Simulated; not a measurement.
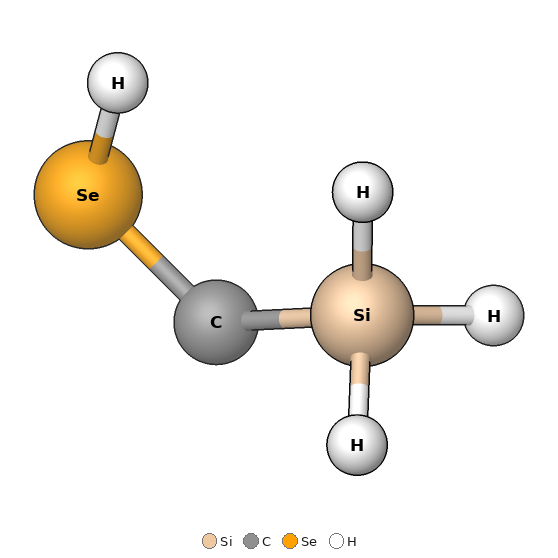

Rendered structure (ball-and-stick style). Every bond is drawn as one stick, whatever its order.

The computed structure is the end point of a PBE-D4/def2-SVP optimisation. No frequency run is at hand to confirm it as a minimum.

### Which formula does it have?

CH4SeSi, 7 atoms: 1 carbon, 4 hydrogen, 1 selenium and 1 silicon.

### How many atoms are distinct by symmetry?

6: 1 Si, 1 C, 1 Se, 2 H, 1 H, 1 H.

### How many bonds of each kind are drawn?

3 Si–H, 1 C–Si, 1 C–Se, 1 Se–H. Sticks follow a distance rule.

### Give the symmetry (Schoenflies symbol).

Cs.

The calculation behind this (7 atoms in its input) took 17 s of wall time on 2 threads of Arm Neoverse V2. The host was shared with other jobs. The program was a development build.
